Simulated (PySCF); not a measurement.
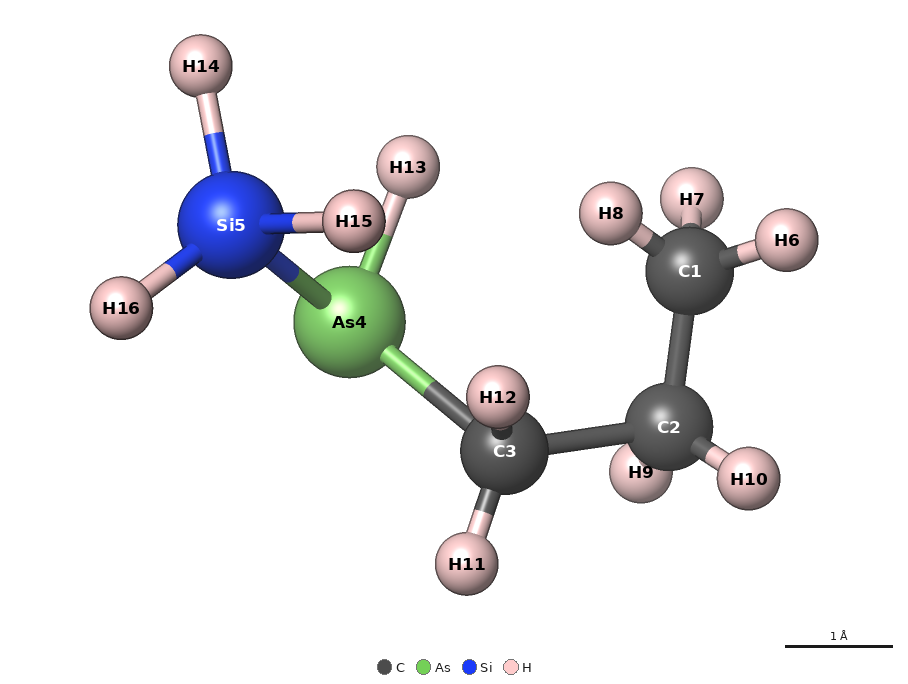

Orthographic view with a scale bar. Geometry: a frame of a GFN2-xTB molecular-dynamics simulation, not a minimum.

Write Cartesian coordinates in Å in the frame of the picture: x to the right, y up, z towards the viewer, origin at the mean of the atomic positions.

```xyz
16
C3H11AsSi
C    1.80   0.40  -0.50
C    1.61  -1.06  -0.69
C    0.06  -1.29   0.02
As  -1.40  -0.08  -0.92
Si  -2.51   0.84   0.82
H    2.71   0.69   0.06
H    1.82   1.08  -1.56
H    1.06   0.94  -0.09
H    1.34  -1.48  -1.58
H    2.36  -1.55  -0.04
H   -0.30  -2.35   0.15
H    0.00  -0.78   0.97
H   -0.85   1.38  -0.85
H   -2.80   2.33   0.55
H   -1.36   0.87   2.08
H   -3.55   0.05   1.58
```

Time and hardware: the PBE0/pcSseg-1 NMR shielding run behind this (16 atoms in its input) needed 55 s of wall time on one thread (processor not recorded).
